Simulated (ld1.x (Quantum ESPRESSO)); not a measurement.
**Sb: generating and testing an ultrasoft potential**

Task: generate the file, and judge it by its errors in other configurations, its logarithmic derivatives, its ghosts and its cutoff.

Program: ld1.x (Quantum ESPRESSO) 7.5. Reference atom: PBE, scalar-relativistic, spherical and spin-unpolarised. All values are calculated.

## (1) The atom and the settings

Typed settings, in words:

```json
{"element": "antimony (Sb, Z = 51)", "type": "ultrasoft", "frozen core": "[Kr]", "valence charge": "15", "reference configuration": "4d10 5s2 5p3", "partial waves": "5s (bound): rcut 1.85, rcutus 2.30 bohr; 5s channel at 0.8 Ry: rcut 1.85, rcutus 2.30 bohr; 5p (bound): rcut 1.45, rcutus 1.85 bohr; 5p channel at 0.15 Ry: rcut 1.45, rcutus 1.85 bohr; 4d (bound): rcut 0.75, rcutus 1.05 bohr; 4d channel at -2.1 Ry: rcut 0.75, rcutus 1.05 bohr", "local potential": "all-electron potential smoothed inside 2.05 bohr (lloc = -1)", "core correction": "Bessel-smoothed model core inside 0.50 bohr", "augmentation charge": "PSQ, inside the norm-conserving radii"}
```

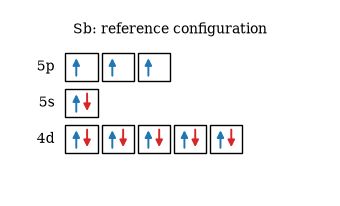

The outer shells as boxes. The arrows follow Hund's rule for the drawing; the calculation itself is spin-unpolarised.

The nodes and maxima of the atom's own shells, from an earlier all-electron run, set the scale for the radii.

All-electron outer shells of the reference configuration (PBE, scalar-relativistic, ld1.x):

```
shell  level (eV)  outermost node (bohr)  outermost maximum (bohr)
   4s     -148.83                   0.39                      0.73
   4p     -101.79                   0.39                      0.76
   4d      -33.51                   0.38                      0.84
   5s      -12.83                   0.95                      1.90
   5p       -4.83                   1.04                      2.35
```

## (2) Generation

Sb.in

```
 &input
   title='Sb', zed=51., rel=1, dft='PBE', iswitch=3,
   config='[Kr] 4d10 5s2 5p3',
   nld=3, rlderiv=2.50, eminld=-4.0, emaxld=5.0, deld=0.02
 /
 &inputp
   pseudotype=3, tm=.true., lloc=-1, rcloc=2.05,
   nlcc=.true., new_core_ps=.true., rcore=0.50,
   which_augfun='PSQ', rmatch_augfun_nc=.true.,
   file_pseudopw='Sb.UPF', file_wfcaegen='ae.wfc', file_wfcncgen='nc.wfc', file_beta='beta', file_chi='chi', file_wfcusgen='us.wfc'
 /
6
5S  1  0   2.00   0.00  1.85  2.30  0.0
5S  1  0   0.00   0.80  1.85  2.30  0.0
5P  2  1   3.00   0.00  1.45  1.85  0.0
5P  2  1   0.00   0.15  1.45  1.85  0.0
4D  3  2  10.00   0.00  0.75  1.05  0.0
4D  3  2   0.00  -2.10  0.75  1.05  0.0
 &test
   configts(1)='4d10 5s2 5p3'
 /
```

Run with:

```bash
ld1.x < Sb.in > Sb.out
```

The output, Sb.out (without the banner and most projector matrices):

```text
     Program LD1 v.7.5
     --------------------------- All-electron run ----------------------------

     Sb
     scalar relativistic calculation

     atomic number is 51.00
     dft =PBE   lsd =0 sic =0 latt =0  beta=0.20 tr2=1.0E-14
     Exchange-correlation= PBE
                           (   1   4   3   4   0   0   0)
     mesh =1243 r(mesh) =  98.80758 a.u. xmin = -7.00 dx = 0.01250
     1 Ry =  13.60569312 eV, c = 137.03599908

     n l     nl                  e(Ry)          e(Ha)          e(eV)
     1 0     1S 1( 2.00)     -2227.4355     -1113.7177    -30305.8032
     2 0     2S 1( 2.00)      -338.9497      -169.4749     -4611.6462
     2 1     2P 1( 6.00)      -304.2841      -152.1420     -4139.9956
     3 0     3S 1( 2.00)       -66.4523       -33.2262      -904.1302
     3 1     3P 1( 6.00)       -55.1533       -27.5766      -750.3986
     4 0     4S 1( 2.00)       -10.9391        -5.4696      -148.8341
     4 1     4P 1( 6.00)        -7.4812        -3.7406      -101.7871
     3 2     3D 1(10.00)       -37.9157       -18.9579      -515.8696
     4 2     4D 1(10.00)        -2.4628        -1.2314       -33.5079
     5 0     5S 1( 2.00)        -0.9430        -0.4715       -12.8305
     5 1     5P 1( 3.00)        -0.3548        -0.1774        -4.8278

     final scf error:  9.3E-15 reached in  25 iterations

     Etot =  -12962.908074 Ry,   -6481.454037 Ha, -176369.349231 eV

     Ekin =   13558.029935 Ry,    6779.014967 Ha,  184466.394641 eV
     Encl =  -31351.634012 Ry,  -15675.817006 Ha, -426560.711266 eV
     Eh   =    5170.905808 Ry,    2585.452904 Ha,   70353.757593 eV
     Exc  =    -340.209805 Ry,    -170.104902 Ha,   -4628.790199 eV

     normalization and overlap integrals

     s(1S/1S) =  1.000000  <r> =   0.0284  <r2> =    0.0011  r(max) =   0.0184
     s(2S/2S) =  1.000000  <r> =   0.1226  <r2> =    0.0177  r(max) =   0.1034
     s(2P/2P) =  1.000000  <r> =   0.1071  <r2> =    0.0140  r(max) =   0.0826
     s(3S/3S) =  1.000000  <r> =   0.3305  <r2> =    0.1249  r(max) =   0.2991
     s(3P/3P) =  1.000000  <r> =   0.3288  <r2> =    0.1254  r(max) =   0.2918
     s(4S/4S) =  1.000000  <r> =   0.7908  <r2> =    0.7072  r(max) =   0.7266
     s(4P/4P) =  1.000000  <r> =   0.8523  <r2> =    0.8293  r(max) =   0.7639
     s(3D/3D) =  1.000000  <r> =   0.3054  <r2> =    0.1106  r(max) =   0.2449
     s(4D/4D) =  1.000000  <r> =   1.0302  <r2> =    1.2548  r(max) =   0.8442
     s(5S/5S) =  1.000000  <r> =   2.2266  <r2> =    5.6485  r(max) =   1.9025
     s(5P/5P) =  1.000000  <r> =   2.9196  <r2> =    9.9411  r(max) =   2.3530

     ------------------------ End of All-electron run ------------------------

     --------------------- Generating US pseudopotential ---------------------

      Generating local potential from pseudized AE potential:
      Matching radius rcloc =   2.0500

      Local pseudo, rcloc= 2.051 Estimated cut-off energy=     5.88 Ry

      Computing core charge for nlcc:

       r > 0.51 : true rho core
      Core charge pseudized with two Bessel functions
      Integrated core pseudo-charge :  24.08
      Wfc-us  5S rcutus= 2.324  Estimated cut-off energy=     8.87 Ry
      Wfc-us  5S rcutus= 2.324  Estimated cut-off energy=    13.75 Ry
      Wfc-us  5P rcutus= 1.856  Estimated cut-off energy=    20.54 Ry
      Wfc-us  5P rcutus= 1.856  Estimated cut-off energy=    21.10 Ry
      Wfc-us  4D rcutus= 1.044  Estimated cut-off energy=   104.73 Ry
      Wfc-us  4D rcutus= 1.044  Estimated cut-off energy=   105.65 Ry

     Q pseudized with Bessel functions
     Expected ecutrho=     669.3508 due to l1=  2   l2=  2

     ------------------- End of pseudopotential generation -------------------

     [... the all-electron block is printed once more ...]


     Computing logarithmic derivative in   2.48916
     Computing logarithmic derivative in   2.48916
     Computing the partial wave expansion
     R is outside the sphere for l=    0 j= 0.00
     R is outside the sphere for l=    0 j= 0.00
     R is outside the sphere for l=    1 j= 0.00
     R is outside the sphere for l=    1 j= 0.00
     R is outside the sphere for l=    2 j= 0.00
     R is outside the sphere for l=    2 j= 0.00

     ---------------------- Testing the pseudopotential ----------------------

     Sb
     scalar relativistic calculation

     atomic number is 51.00   valence charge is 15.00
     dft =PBE   lsd =0 sic =0 latt =0  beta=0.20 tr2=1.0E-14
     mesh =1243 r(mesh) =  98.80758 xmin = -7.00 dx = 0.01250

     n l     nl             e AE (Ry)        e PS (Ry)    De AE-PS (Ry)
     3 2     4D   1(10.00)       -2.46278       -2.46278        0.00000
     1 0     5S   1( 2.00)       -0.94302       -0.94303        0.00000
     2 1     5P   1( 3.00)       -0.35484       -0.35484        0.00000

     eps = 4.1E-15  iter =  3

     Etot =  -12962.908074 Ry,   -6481.454037 Ha, -176369.349231 eV
     Etotps =  -266.346017 Ry,    -133.173008 Ha,   -3623.822165 eV

     Ekin =     119.672774 Ry,      59.836387 Ha,    1628.231033 eV
     Encl =    -321.551712 Ry,    -160.775856 Ha,   -4374.933918 eV
     Ehrt =     139.745643 Ry,      69.872822 Ha,    1901.336336 eV
     Ecxc =    -129.140806 Ry,     -64.570403 Ha,   -1757.050172 eV
     (Ecc =    -102.081866 Ry,     -51.040933 Ha,   -1388.894547 eV)
     Epseu=     -75.071916 Ry,     -37.535958 Ha,   -1021.405445 eV

     ---------------------- End of pseudopotential test ----------------------
```

Run time: 1.7 s. Hardware: 1 thread of Neoverse-V1, shared host. (Generation and the later configuration tests together.)

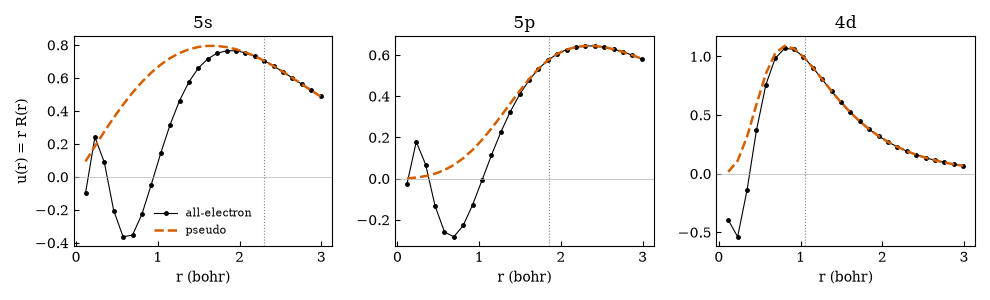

Bound waves of the atom and their pseudo partners (5s, 5p, 4d), with the matching radii dotted. The curves join 26 sampled radii, too few to resolve the innermost nodes.

(Continued in part 2 of 2.)
